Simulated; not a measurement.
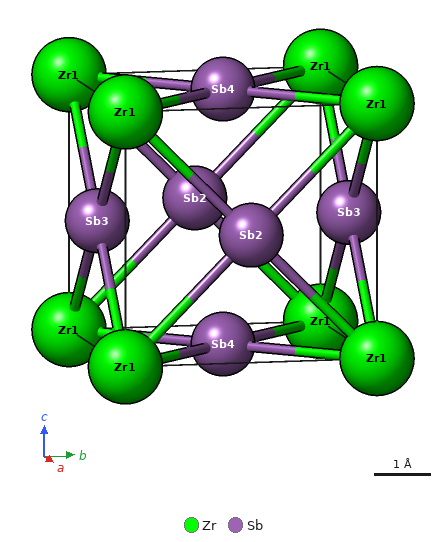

Fig. 1: The starting structure (ball-and-stick view of the cell of the calculation, seen slightly off an axis; atoms are numbered from 1 in the order of the input).

## Run report: ZrSb$_{3}$, geometry relaxation (part 1 of 2)

- system: ZrSb$_{3}$ (Pm-3m, 4 atoms in the cell)
- method: DFT, r2SCAN, plane waves, PAW, no spin polarisation

The structure was made by swapping elements on the sites of another compound; it need not be a known phase. Figures and captions count atoms from 1; the log counts them from 0 in places.

**What the program printed**
```
Engine: dft, x86_64-unknown-linux-gnu
Pseudopotentials: kind: paw
Pseudopotential: Zr, paw, valence charge 12, recommended cutoff 500 eV (meta_gga), Zr.paw
Pseudopotential: Sb, paw, valence charge 15, recommended cutoff 500 eV (meta_gga), Sb.paw
Functional definition: r2SCAN
  parameter k0 = 0.174
  parameter k1 = 0.065
  parameter a1 = 4.9479
  exchange = r2scan_x(k0 = k0, k1 = k1, a1 = a1)
  correlation = r2scan_c
Crystal: 4 atoms, lattice volume = 97.582 Å³
Basis set: ecut = 500 eV, 2517 PW (Γ), exchange–correlation on 144×144×144 points (64 copies of the dense FFT grid, shifted against one another)
Bands: 35, of which v1, the nominal top of the filled ones, is band 29 counted from 1 (28 counted from 0)
Symmetry: 48 space group operations
Space group: Pm-3m (ITA 221), of the structure as read, at distance tolerance 4.6e-5 Å
k-points: 56 of 1000
Non-local potential: Zr, projectors of the file, l = 0: 3, l = 1: 2, l = 2: 2, l = 3: 2
Non-local potential: Sb, projectors of the file, l = 0: 2, l = 1: 2, l = 2: 2, l = 3: 2
PAW form: soft (Blöchl's): semilocal exchange-correlation on the pseudo side does not see the compensation charge
PAW frozen core: Zr, regenerated for the run's functional (the file was generated under x = pbe(κ = 0.804, μ = 0.2195149727645171), c = pbe(β = 0.06672455060314922))
PAW frozen core: Sb, regenerated for the run's functional (the file was generated under x = pbe(κ = 0.804, μ = 0.2195149727645171), c = pbe(β = 0.06672455060314922))
PAW one-centre angular grid: Zr, 590 points (default); XC on 160 Gauss nodes
PAW one-centre angular grid: Sb, 590 points (default); XC on 160 Gauss nodes
Initial density: superposition of atomic densities (neutral atoms: chi_scale 0, normalization atom), corrected by the library's trained network
Initial wavefunctions: pseudopotential atomic-orbital guess
Functional: x = r2scan, c = r2scan; τ floored in thin density (d = 2e-4 eV/Å³)
SCF iter   1: F=—  HF=-23691.914066 eV  |F-HF|=—  |Δ(HF+E_count)|=         —  Δρ=7.85e-3  dr2=1.35e-1  dr2_τ=6.71e-3  ethr=1.77e-3  ⟨swp⟩=6.8  Hψ=8070  notcnv=0
SCF iter   2: F=—  HF=-23691.965683 eV  |F-HF|=—  |Δ(HF+E_count)|=   5.16e-2  Δρ=3.54e-3  dr2=1.97e-2  dr2_τ=1.96e-3  ethr=2.37e-4  ⟨swp⟩=2.1  Hψ=3179  notcnv=0  defer=67
SCF iter   3: F=—  HF=-23691.968155 eV  |F-HF|=—  |Δ(HF+E_count)|=   2.47e-3  Δρ=1.20e-3  dr2=1.11e-3  dr2_τ=7.81e-5  ethr=3.46e-5  ⟨swp⟩=2.0  Hψ=3212  notcnv=0  defer=67
SCF iter   4: F=—  HF=-23691.969244 eV  |F-HF|=—  |Δ(HF+E_count)|=   1.09e-3  Δρ=4.72e-4  dr2=4.39e-4  dr2_τ=2.16e-5  ethr=1.95e-6  ⟨swp⟩=2.0  Hψ=3381  notcnv=0  defer=67
SCF iter   5: F=—  HF=-23691.969425 eV  |F-HF|=—  |Δ(HF+E_count)|=   1.81e-4  Δρ=1.90e-4  dr2=4.41e-5  dr2_τ=1.42e-6  ethr=7.70e-7  ⟨swp⟩=2.0  Hψ=2386  notcnv=0  defer=67
SCF iter   6: F=—  HF=-23691.969474 eV  |F-HF|=—  |Δ(HF+E_count)|=   4.89e-5  Δρ=6.92e-5  dr2=1.18e-5  dr2_τ=3.66e-7  ethr=7.73e-8  ⟨swp⟩=2.0  Hψ=2463  notcnv=0  defer=67
SCF iter   7: F=—  HF=-23691.969474 eV  |F-HF|=—  |Δ(HF+E_count)|=   4.63e-7  Δρ=1.49e-5  dr2=4.07e-7  dr2_τ=9.76e-9  ethr=2.07e-8  ⟨swp⟩=1.9  Hψ=2137  notcnv=0  defer=67
SCF iter   8: F=-23691.969474 eV  HF=-23691.969474 eV  |F-HF|=1.53e-8  |Δ(HF+E_count)|=   1.21e-7  Δρ=3.64e-6  dr2=3.25e-8  dr2_τ=8.23e-10  ethr=1.75e-10  ⟨swp⟩=9.3  Hψ=8692  notcnv=0
SCF 1 converged in 8 iterations: F = -23691.969474 eV  dr2 = 3.25e-8
  greatest PAW one-centre occupation: 0.994 electrons in one spin orbital (limit 2), on the Sb atom at site 3 (counted from 0), in its partial waves of l = 2
relax step   1: F+E_penalty+E_count = -23691.96947430 eV  Δ(F+E_penalty+E_count) = +0.000e0 eV  max|allowed force component| = 4.776e-29 eV/Å  Δτ_max = 0.0000 Å  P = +2.362 GPa  Ω = 97.582 Å³  (8 SCF iters, dr2 threshold 1.00e-7 eV, accepted)
Crystal: 4 atoms, lattice volume = 103.403 Å³
Basis set: ecut = 500 eV, 2601 PW (Γ), exchange–correlation on 144×144×144 points (64 copies of the dense FFT grid, shifted against one another)
Initial density: handed on by an earlier stage of this run
Initial wavefunctions: those handed on with the density
iter 1 solved again at ethr=1.70e-4 eV; its pass at ethr=3.10e-3 eV (dr2=9.68e-2 eV) is discarded
SCF iter   1: F=—  HF=-23691.822855 eV  |F-HF|=—  |Δ(HF+E_count)|=         —  Δρ=4.95e-3  dr2=9.85e-2  dr2_τ=6.93e-2  ethr=1.70e-4  ⟨swp⟩=1.0  Hψ=9894  notcnv=0
SCF iter   2: F=—  HF=-23691.969270 eV  |F-HF|=—  |Δ(HF+E_count)|=   1.46e-1  Δρ=1.40e-3  dr2=6.77e-3  dr2_τ=1.50e-3  ethr=1.70e-4  ⟨swp⟩=2.0  Hψ=2676  notcnv=0
SCF iter   3: F=—  HF=-23691.970088 eV  |F-HF|=—  |Δ(HF+E_count)|=   8.18e-4  Δρ=7.10e-4  dr2=1.37e-3  dr2_τ=1.21e-5  ethr=1.19e-5  ⟨swp⟩=2.0  Hψ=2908  notcnv=0
SCF iter   4: F=—  HF=-23691.969957 eV  |F-HF|=—  |Δ(HF+E_count)|=   1.31e-4  Δρ=2.03e-4  dr2=5.96e-5  dr2_τ=3.63e-6  ethr=2.41e-6  ⟨swp⟩=2.0  Hψ=2547  notcnv=0
SCF iter   5: F=—  HF=-23691.969975 eV  |F-HF|=—  |Δ(HF+E_count)|=   1.74e-5  Δρ=7.41e-5  dr2=1.22e-5  dr2_τ=6.84e-7  ethr=1.05e-7  ⟨swp⟩=2.0  Hψ=3499  notcnv=0
SCF iter   6: F=—  HF=-23691.969982 eV  |F-HF|=—  |Δ(HF+E_count)|=   6.79e-6  Δρ=2.66e-5  dr2=9.34e-7  dr2_τ=2.99e-8  ethr=2.13e-8  ⟨swp⟩=2.0  Hψ=2506  notcnv=0
SCF iter   7: F=-23691.969983 eV  HF=-23691.969983 eV  |F-HF|=5.81e-8  |Δ(HF+E_count)|=   9.82e-7  Δρ=8.39e-6  dr2=7.71e-8  dr2_τ=2.35e-9  ethr=7.02e-10  ⟨swp⟩=6.1  Hψ=7463  notcnv=0
SCF 2 converged in 7 iterations: F = -23691.969983 eV  dr2 = 7.71e-8
  greatest PAW one-centre occupation: 0.994 electrons in one spin orbital (limit 2), on the Sb atom at site 2 (counted from 0), in its partial waves of l = 2
relax step   2: F+E_penalty+E_count = -23691.96998268 eV  Δ(F+E_penalty+E_count) = -5.084e-4 eV  max|allowed force component| = 8.901e-29 eV/Å  Δτ_max = 0.0000 Å  P = -2.065 GPa  Ω = 103.403 Å³  energy of the carried Pulay correction = -9.046e-4 eV  (7 SCF iters, dr2 threshold 4.00e-7 eV, accepted)
Crystal: 4 atoms, lattice volume = 100.604 Å³
iter 1 solved again at ethr=3.92e-5 eV; its pass at ethr=3.10e-3 eV (dr2=2.23e-2 eV) is discarded
SCF iter   1: F=—  HF=-23691.962161 eV  |F-HF|=—  |Δ(HF+E_count)|=         —  Δρ=2.40e-3  dr2=2.25e-2  dr2_τ=1.51e-2  ethr=3.92e-5  ⟨swp⟩=1.0  Hψ=9678  notcnv=0
SCF iter   2: F=—  HF=-23691.989497 eV  |F-HF|=—  |Δ(HF+E_count)|=   2.73e-2  Δρ=6.06e-4  dr2=9.59e-4  dr2_τ=4.34e-4  ethr=3.92e-5  ⟨swp⟩=2.0  Hψ=2348  notcnv=0
SCF iter   3: F=—  HF=-23691.989755 eV  |F-HF|=—  |Δ(HF+E_count)|=   2.59e-4  Δρ=3.49e-4  dr2=3.16e-4  dr2_τ=3.26e-6  ethr=1.68e-6  ⟨swp⟩=2.0  Hψ=2461  notcnv=0
SCF iter   4: F=—  HF=-23691.989726 eV  |F-HF|=—  |Δ(HF+E_count)|=   2.89e-5  Δρ=9.61e-5  dr2=1.56e-5  dr2_τ=3.20e-7  ethr=5.54e-7  ⟨swp⟩=2.0  Hψ=2470  notcnv=0
SCF iter   5: F=—  HF=-23691.989732 eV  |F-HF|=—  |Δ(HF+E_count)|=   5.70e-6  Δρ=3.47e-5  dr2=3.04e-6  dr2_τ=1.01e-7  ethr=2.74e-8  ⟨swp⟩=2.0  Hψ=3557  notcnv=0
SCF iter   6: F=-23691.989733 eV  HF=-23691.989733 eV  |F-HF|=1.25e-7  |Δ(HF+E_count)|=   1.02e-6  Δρ=1.01e-5  dr2=1.13e-7  dr2_τ=1.06e-8  ethr=7.02e-10  ⟨swp⟩=3.8  Hψ=8462  notcnv=0
SCF 3 converged in 6 iterations: F = -23691.989733 eV  dr2 = 1.13e-7
relax step   3: F+E_penalty+E_count = -23691.98973322 eV  Δ(F+E_penalty+E_count) = -1.975e-2 eV  max|allowed force component| = 1.637e-29 eV/Å  Δτ_max = 0.0000 Å  P = -0.100 GPa  Ω = 100.604 Å³  energy of the carried Pulay correction = -4.762e-4 eV  (6 SCF iters, dr2 threshold 4.00e-7 eV, accepted)
Crystal: 4 atoms, lattice volume = 100.466 Å³
iter 1 solved again at ethr=8.74e-8 eV; its pass at ethr=3.10e-3 eV (dr2=4.98e-5 eV) is discarded
SCF iter   1: F=—  HF=-23691.989723 eV  |F-HF|=—  |Δ(HF+E_count)|=         —  Δρ=1.20e-4  dr2=5.60e-5  dr2_τ=3.79e-5  ethr=8.74e-8  ⟨swp⟩=3.0  Hψ=9428  notcnv=0
SCF iter   2: F=—  HF=-23691.989803 eV  |F-HF|=—  |Δ(HF+E_count)|=   8.02e-5  Δρ=3.13e-5  dr2=2.91e-6  dr2_τ=1.02e-6  ethr=8.74e-8  ⟨swp⟩=2.0  Hψ=2379  notcnv=0
SCF iter   3: F=—  HF=-23691.989796 eV  |F-HF|=—  |Δ(HF+E_count)|=   7.10e-6  Δρ=1.81e-5  dr2=9.19e-7  dr2_τ=9.00e-9  ethr=5.11e-9  ⟨swp⟩=2.0  Hψ=2428  notcnv=0
SCF iter   4: F=—  HF=-23691.989796 eV  |F-HF|=—  |Δ(HF+E_count)|=   9.52e-9  Δρ=5.85e-6  dr2=5.44e-8  dr2_τ=1.08e-9  ethr=1.61e-9  ⟨swp⟩=2.0  Hψ=2474  notcnv=0
SCF iter   5: F=-23691.989796 eV  HF=-23691.989796 eV  |F-HF|=1.96e-9  |Δ(HF+E_count)|=   2.65e-8  Δρ=1.90e-6  dr2=6.66e-9  dr2_τ=2.28e-10  ethr=4.37e-11  ⟨swp⟩=4.7  Hψ=6073  notcnv=0
SCF 4 converged in 5 iterations: F = -23691.989796 eV  dr2 = 6.66e-9
  greatest PAW one-centre occupation: 0.994 electrons in one spin orbital (limit 2), on the Sb atom at site 1 (counted from 0), in its partial waves of l = 2
relax step   4: F+E_penalty+E_count = -23691.98979603 eV  Δ(F+E_penalty+E_count) = -6.281e-5 eV  max|allowed force component| = 6.692e-29 eV/Å  Δτ_max = 0.0000 Å  P = +0.004 GPa  Ω = 100.466 Å³  energy of the carried Pulay correction = -4.548e-4 eV  (5 SCF iters, dr2 threshold 2.49e-8 eV, accepted)
Initial wavefunctions: pseudopotential atomic-orbital guess (no wavefunctions were taken with the density)
iter 1 solved again at ethr=1.00e-7 eV; its pass at ethr=3.10e-3 eV (dr2=5.70e-5 eV) is discarded
SCF iter   1: F=—  HF=-23691.990276 eV  |F-HF|=—  |Δ(HF+E_count)|=         —  Δρ=4.01e-5  dr2=1.49e-7  dr2_τ=1.65e-6  ethr=1.00e-7  ⟨swp⟩=3.2  Hψ=13685  notcnv=0
SCF iter   2: F=—  HF=-23691.990278 eV  |F-HF|=—  |Δ(HF+E_count)|=   2.09e-6  Δρ=2.14e-5  dr2=4.53e-8  dr2_τ=8.75e-8  ethr=2.62e-10  ⟨swp⟩=2.0  Hψ=3565  notcnv=0
SCF iter   3: F=—  HF=-23691.990279 eV  |F-HF|=—  |Δ(HF+E_count)|=   9.13e-7  Δρ=1.31e-6  dr2=4.93e-9  dr2_τ=4.44e-10  ethr=7.95e-11  ⟨swp⟩=2.0  Hψ=3559  notcnv=0
SCF iter   4: F=—  HF=-23691.990279 eV  |F-HF|=—  |Δ(HF+E_count)|=  7.49e-10  Δρ=6.93e-7  dr2=1.18e-9  dr2_τ=3.44e-11  ethr=8.66e-12  ⟨swp⟩=1.6  Hψ=2011  notcnv=0
SCF iter   5: F=—  HF=-23691.990279 eV  |F-HF|=—  |Δ(HF+E_count)|=  7.93e-10  Δρ=2.45e-7  dr2=1.05e-10  dr2_τ=2.12e-12  ethr=2.07e-12  ⟨swp⟩=2.0  Hψ=2492  notcnv=0
SCF iter   6: F=-23691.990279 eV  HF=-23691.990279 eV  |F-HF|=2.18e-11  |Δ(HF+E_count)|=  8.73e-11  Δρ=1.24e-7  dr2=3.61e-11  dr2_τ=2.27e-12  ethr=1.00e-12  ⟨swp⟩=5.0  Hψ=6357  notcnv=0
SCF 5 converged in 6 iterations: F = -23691.990279 eV  dr2 = 3.61e-11
relax step   5: F+E_penalty+E_count = -23691.99027919 eV  Δ(F+E_penalty+E_count) = -4.832e-4 eV  max|allowed force component| = 1.010e-28 eV/Å  Δτ_max = 0.0000 Å  P = +0.007 GPa  Ω = 100.466 Å³  stress off target by 7.10e-3 GPa  SCF on the basis re-selected at this cell (its energy is not comparable with the rows above)  (6 SCF iters)
```

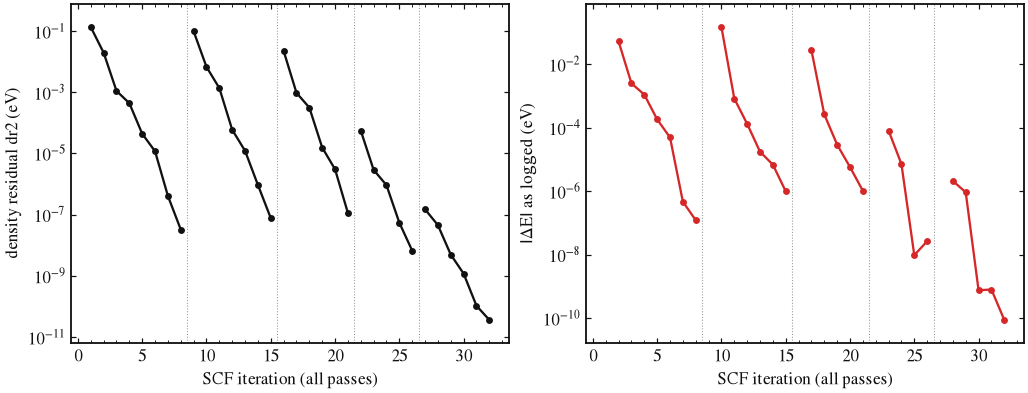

Fig. 2: Convergence of the self-consistent field: density residual dr2 and size of the energy change against the SCF iteration. The dotted lines part the SCF passes of the relaxation: geometry steps, rejected trials and re-solves on a re-selected basis. The 5 passes take 5 to 8 iterations each, 32 in all.

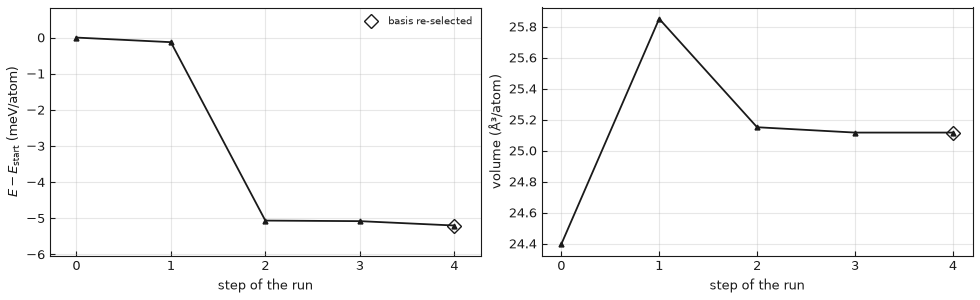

Fig. 3: Progress of the relaxation, step by step (the first geometry is step 0 here and step 1 in the log).

Timing: the run behind this (4 atoms in its input) took 1.7 min on one thread of Intel Xeon 6975P-C (Granite Rapids), with a peak memory of 0.71 GiB. Launch command: `dft run input.yaml --threads 1 --pin off --max-ram 2560MiB --backend cpu --events-out ev --progress --plain --runs-dir out`. The host was shared with other jobs. The program was a development build.
